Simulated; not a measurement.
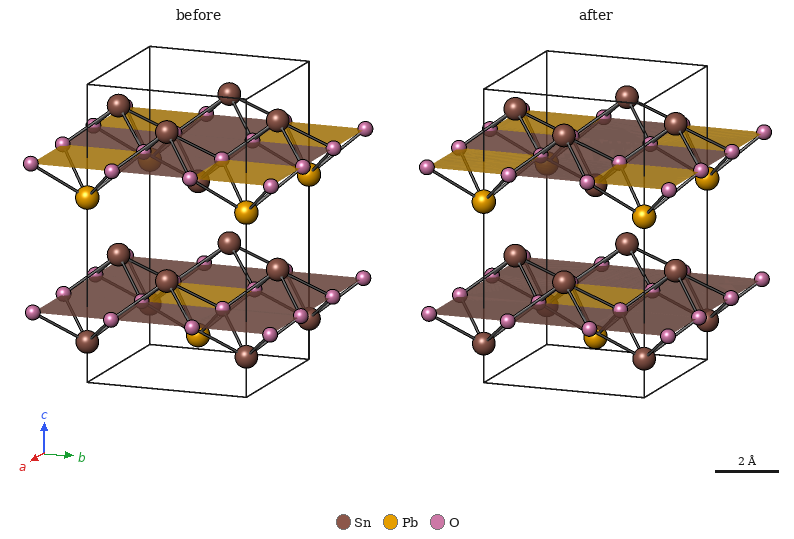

The structure of crystalline Sn$_{3}$PbO$_{4}$ (a generated structure, set up in I4mm) before (left) and after (right) a relaxation, at one scale.

A polyhedral model of the conventional cell (2 times the calculation's cell), seen slightly off an axis. Lengths and directions refer to the drawn axes.

Theory: DFT PBE, scalar-relativistic, plane waves, PAW. (plane-wave cutoff 420 eV; k-point mesh 8 × 8 × 8; occupations gaussian; smearing width 0.02 eV; no spin polarisation; cell relaxed at fixed volume; force threshold 0.01 eV/Å; at most 30 steps)

### What changed between the two?

The run was cut off at its time limit before the relaxation converged, so the last structure is only a point on the way. Over 3 geometry steps the energy falls by 3.8 meV per atom. The largest force component goes from 0.46 to 0.02 eV/Å. The pressure goes from 4.57 to 2.56 GPa. The largest move relative to the cell is that of the Pb atom, 0.033 Å along −c. Largest moves by element: Pb 0.033 Å, Sn 0.029 Å, O 0.003 Å. The drawn cell changes at constant volume: a = b 5.436 → 5.477 Å (+0.8 %), c 9.759 → 9.611 Å (−1.5 %). Some distances before and after: O–Pb 2.351 → 2.374 Å, O–Sn 2.209 → 2.225 Å. The space group stays I4mm (No. 107). The run took 5.9 min on 1 thread of Intel(R) Xeon(R) Processor @ 2.50GHz (Skylake/Cascade Lake) (shared host), peak memory 0.62 GiB.
